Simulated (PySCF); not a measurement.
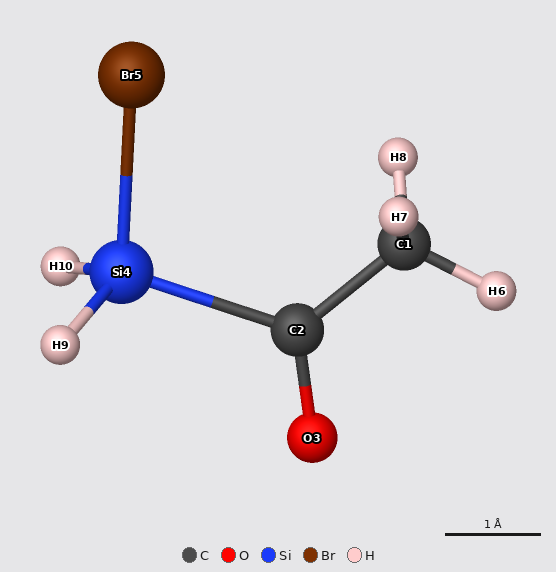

C2H5BrOSi, before the relaxation. Style: ball-and-stick. Shown at a tilt.

The start comes from GFN2-xTB. Its atoms were then displaced at random by about 0.01 Å.

These are results of PBE0-D3(BJ)/def2-SVP geometry optimisation, gas phase (PySCF 2.14.0, density-fitted response routines), not measurements.

```xyz
10

C    -1.4125   -0.0623    0.2907
C    -0.3052   -0.4148   -0.6232
O    -0.4689   -1.0386   -1.6543
Si    1.5350    0.1111   -0.1908
Br    1.4444    1.2131    1.7215
H    -2.3821   -0.4064   -0.1023
H    -1.4666    1.0459    0.3831
H    -1.2363   -0.4363    1.2767
H     2.0170    1.0350   -1.1664
H     2.3256   -1.0676    0.0440
```

> What does the optimiser find from here?

The largest move after the best rigid fit is that of Br5, 0.17 Å. Largest moves by element: Br 0.17 Å, O 0.11 Å, H 0.10 Å, C 0.06 Å, Si 0.06 Å. Near-neighbour distances that change, for instance: Si4–H9 1.427 → 1.488 Å, Si4–H10 1.439 → 1.488 Å, C1–H8 1.069 → 1.102 Å, C2–Si4 1.962 → 1.934 Å. Among the angles between lasting bonds that change: H9–Si4–H10 117.1° → 110.7°, C2–Si4–Br5 106.6° → 111.7°, O3–C2–Si4 116.8° → 113.3°. The energy falls by 0.161 eV in 7 geometry steps.

The structure at the end:

```xyz
10

C    -1.4738   -0.0564    0.2818
C    -0.3003   -0.3789   -0.5904
O    -0.3838   -0.9759   -1.6401
Si    1.5109    0.1282   -0.1421
Br    1.5991    1.2731    1.7749
H    -2.3933   -0.4798   -0.1443
H    -1.5679    1.0375    0.3823
H    -1.3029   -0.4417    1.3005
H     2.0403    0.9851   -1.2370
H     2.3221   -1.1120   -0.0066
```

After the run, drawn alike:

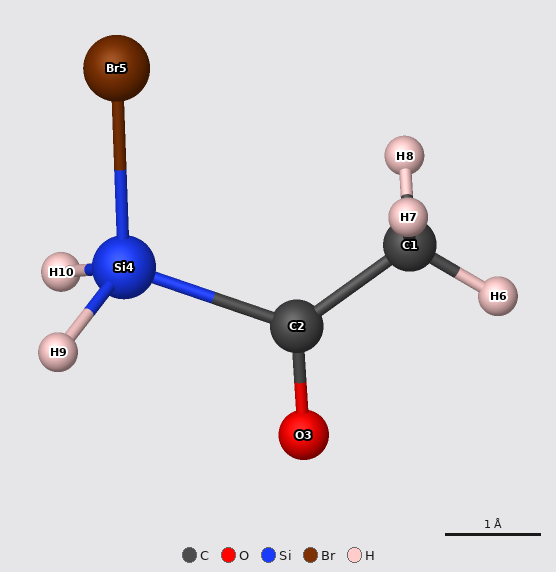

Cost: the PBE0-D3(BJ)/def2-SVP geometry optimisation behind this (10 atoms in its input) took 2.3 min (wall time) on one thread of Intel Xeon at 2.5 GHz, with a peak memory of 0.48 GiB. The host was shared, so the time is rough.
